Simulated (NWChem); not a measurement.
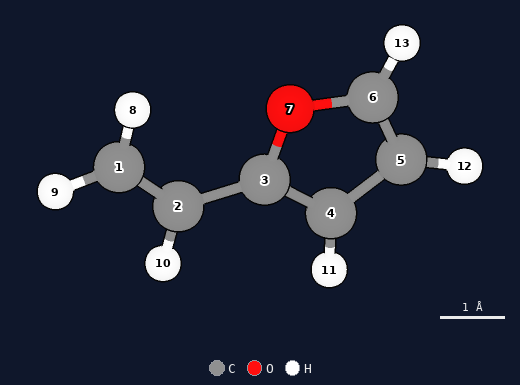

Fig. 1: The structure as given in the input (ball-and-stick view, seen at a tilt; atoms are numbered from 1 in the order of the input).

Run report: C6H6O (charge +1), single-point calculation

C6H6O, charge +1, multiplicity 2, computed with B3LYP/6-31G*, UKS (NWChem 7.3.0).

The geometry is that of the parent species in another charge or spin state. The geometry comes from this level: PBE0-D4/def2-TZVP.

The input:
```python
from ase.io import read
from ase.calculators.nwchem import NWChem

atoms = read('input.xyz')

calc = NWChem(
    label='input',
    theory='dft',
    memory='2200 mb',
    basis='6-31G*',
    basispar='spherical bse',
    charge=1,
    dft={'xc': 'b3lyp', 'mult': '2', 'grid': 'fine', 'convergence': 'energy 1e-08', 'iterations': '100', 'mulliken': None},
    task='energy',
)
atoms.calc = calc

print(f"energy = {atoms.get_potential_energy():.6f} eV")
```

File input.xyz:
```
13

C      1.598400     0.733400     1.772100
C      1.254100    -0.233100     0.921900
C      0.143000    -0.191300     0.011000
C     -0.316800    -1.095400    -0.901000
C     -1.454700    -0.508100    -1.518200
C     -1.603500     0.706800    -0.938200
O     -0.645400     0.913600    -0.011500
H      1.036900     1.657700     1.835900
H      2.453300     0.619900     2.426000
H      1.834100    -1.149900     0.878500
H      0.113200    -2.064000    -1.101100
H     -2.078900    -0.930600    -2.289000
H     -2.313300     1.506300    -1.071600
```

File input.nwi:
```
title "input"

permanent_dir input

scratch_dir input

start input

geometry units angstrom nocenter noautosym noautoz
  C  1.5984000000000000e+00 7.3340000000000005e-01 1.7721000000000000e+00
  C  1.2541000000000000e+00 -2.3310000000000000e-01 9.2190000000000005e-01
  C  1.4299999999999999e-01 -1.9130000000000000e-01 1.0999999999999999e-02
  C  -3.1680000000000003e-01 -1.0953999999999999e+00 -9.0100000000000002e-01
  C  -1.4547000000000001e+00 -5.0810000000000000e-01 -1.5182000000000000e+00
  C  -1.6034999999999999e+00 7.0679999999999998e-01 -9.3820000000000003e-01
  O  -6.4539999999999997e-01 9.1359999999999997e-01 -1.1500000000000000e-02
  H  1.0368999999999999e+00 1.6577000000000000e+00 1.8359000000000001e+00
  H  2.4533000000000000e+00 6.1990000000000001e-01 2.4260000000000002e+00
  H  1.8341000000000001e+00 -1.1498999999999999e+00 8.7849999999999995e-01
  H  1.1320000000000000e-01 -2.0640000000000001e+00 -1.1011000000000000e+00
  H  -2.0789000000000000e+00 -9.3059999999999998e-01 -2.2890000000000001e+00
  H  -2.3132999999999999e+00 1.5063000000000000e+00 -1.0716000000000001e+00
end

charge 1

memory 2200 mb

basis spherical bse noprint
   * library 6-31G*
end

dft
  xc b3lyp
  mult 2
  grid fine
  convergence energy 1e-08
  iterations 100
  mulliken
end

task dft energy
```

Machine: 1 thread of Intel Xeon @ 2.90GHz (Ice Lake), 16 GiB of memory available, shared host.

Run as:
```bash
export ASE_NWCHEM_COMMAND="nwchem PREFIX.nwi > PREFIX.nwo"
python run.py
```

Log:
```
energy = -8357.603286 eV
```

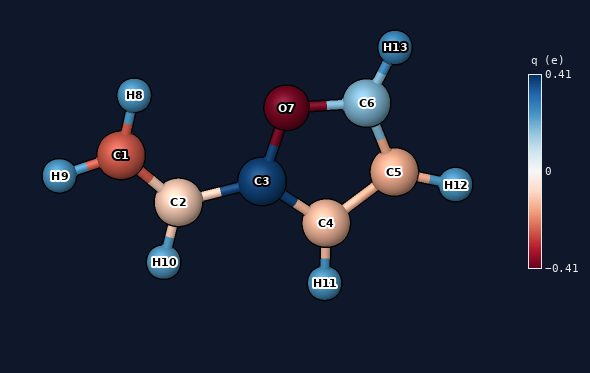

Fig. 2: Mulliken charges, as the colour of each atom (ball-and-stick view, seen at a tilt; atoms are numbered from 1 in the order of the input). By element: C −0.25 to +0.38, O −0.39 and H +0.23 to +0.26 e.

Summary:

| quantity | value |
| --- | --- |
| outcome | converged |
| total energy | −307.136258 hartree |
| basis functions | 110 |
| ⟨S²⟩ | 0.768 |
| wall time | 79 s |
| peak memory | 0.12 GiB |
